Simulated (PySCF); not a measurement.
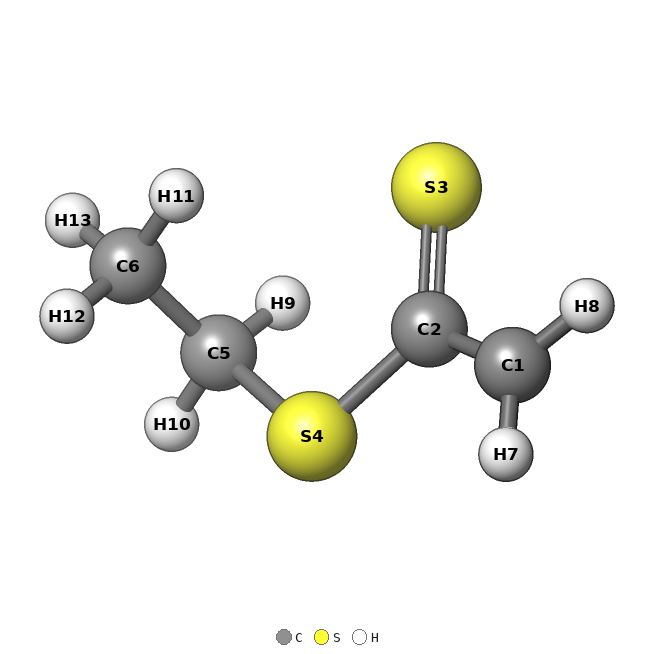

The species is neutral and a spin doublet. The geometry was computed by an optimisation with GFN2-xTB. No frequency run is at hand to confirm it as a minimum. Properties computed with UKS B3LYP, pcH-1 on C H S, non-relativistic (PySCF 2.14.0).

Give the isotropic hyperfine couplings (Fermi-contact term alone) of C1, C2, S3, S4, C5, C6, H7, H8, H9, H10, H11, H12, H13.

```json
{"atom": "C1", "isotope": "13C", "a_iso (MHz)": "48.1"}
{"atom": "C2", "isotope": "13C", "a_iso (MHz)": "−39.8"}
{"atom": "S3", "isotope": "33S", "a_iso (MHz)": "11.4"}
{"atom": "S4", "isotope": "33S", "a_iso (MHz)": "0.7"}
{"atom": "C5", "isotope": "13C", "a_iso (MHz)": "−1.1"}
{"atom": "C6", "isotope": "13C", "a_iso (MHz)": "10.4"}
{"atom": "H7", "isotope": "1H", "a_iso (MHz)": "−38.2"}
{"atom": "H8", "isotope": "1H", "a_iso (MHz)": "−38.3"}
{"atom": "H9", "isotope": "1H", "a_iso (MHz)": "5.1"}
{"atom": "H10", "isotope": "1H", "a_iso (MHz)": "−0.3"}
{"atom": "H11", "isotope": "1H", "a_iso (MHz)": "1.9"}
{"atom": "H12", "isotope": "1H", "a_iso (MHz)": "0.5"}
{"atom": "H13", "isotope": "1H", "a_iso (MHz)": "2.0"}
```

The run warned: orbitally degenerate or nearly so: second-order g, spin-orbit hyperfine and D do not apply.

Cost: the PySCF run behind this (13 atoms in its input) took 54 s of wall time on one thread of Arm Neoverse V2, with a peak memory of 0.92 GiB. The host was shared with other jobs, which can slow a run.
